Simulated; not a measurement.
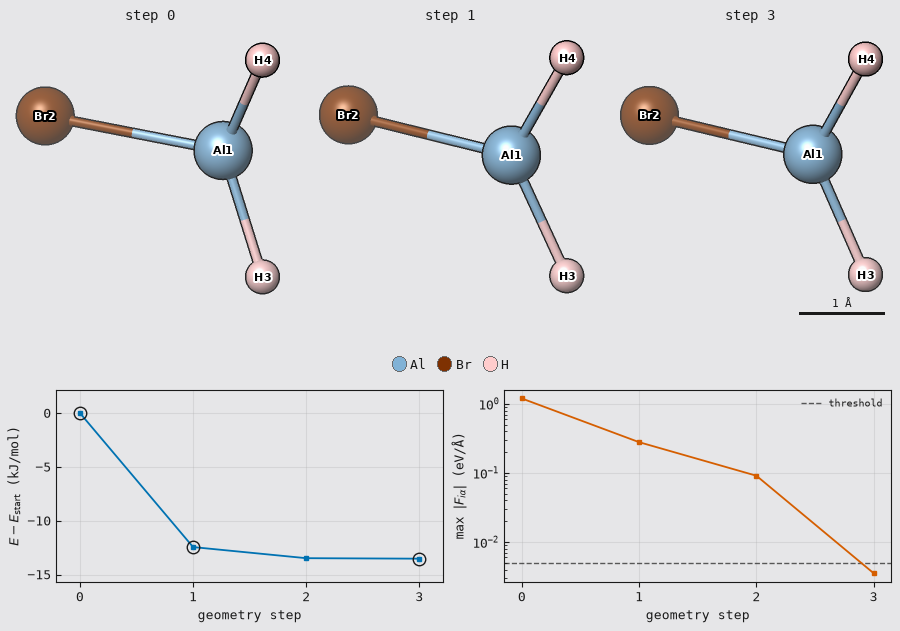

Frames of a relaxation of AlH2Br, marked on the history of the run. A ball-and-stick model, seen from a free direction.

Computed with RKS PBE0-D4/def2-TZVP.

Input
```yaml
crystal:
  periodic: [false, false, false]
  atoms:
    - {symbol: Al, position_ang: [-0.253844, 0.284162, -0.588220]}
    - {symbol: Br, position_ang: [1.816125, -0.800028, -0.353891]}
    - {symbol: H, position_ang: [-1.379689, -0.593317, -1.250937]}
    - {symbol: H, position_ang: [-0.171906, 1.855764, -0.589164]}
basis:
  gaussian: {orbitals: def2-TZVP}
hamiltonian: {xc: pbe0, dispersion: d4}
relax: {f_tol: 0.005, max_steps: 200}
```

Launched with:
```bash
dft run in.yaml --threads 2 --pin off --events-out ev --progress --plain --max-ram 4352MiB
```

Question: What happens along the run?

Answer: After 3 geometry steps the energy has fallen by 13.5 kJ/mol. Largest force component: 1.2 eV/Å at the start, 0.0035 eV/Å at the end. Al1 moves most after the best rigid fit: 0.17 Å. By element the largest moves are Al 0.17 Å, H 0.06 Å, Br 0.05 Å. Some distances before and after: Al1–Br2 2.348 → 2.256 Å. Among the angles between lasting bonds that change: Br2–Al1–H3 114.5° → 117.5°. From step 0 to 1: Al1 moves most (0.20 Å), energy −12.5 kJ/mol. From step 1 to 3: Al1 moves most (0.03 Å), energy −1.08 kJ/mol.

Timing: the PBE0-D4/def2-TZVP relaxation behind this (4 atoms in its input) needed 4 s of wall time on 2 threads of Intel Xeon 6975P-C. The host was shared, so the time is rough. The program was a development build.
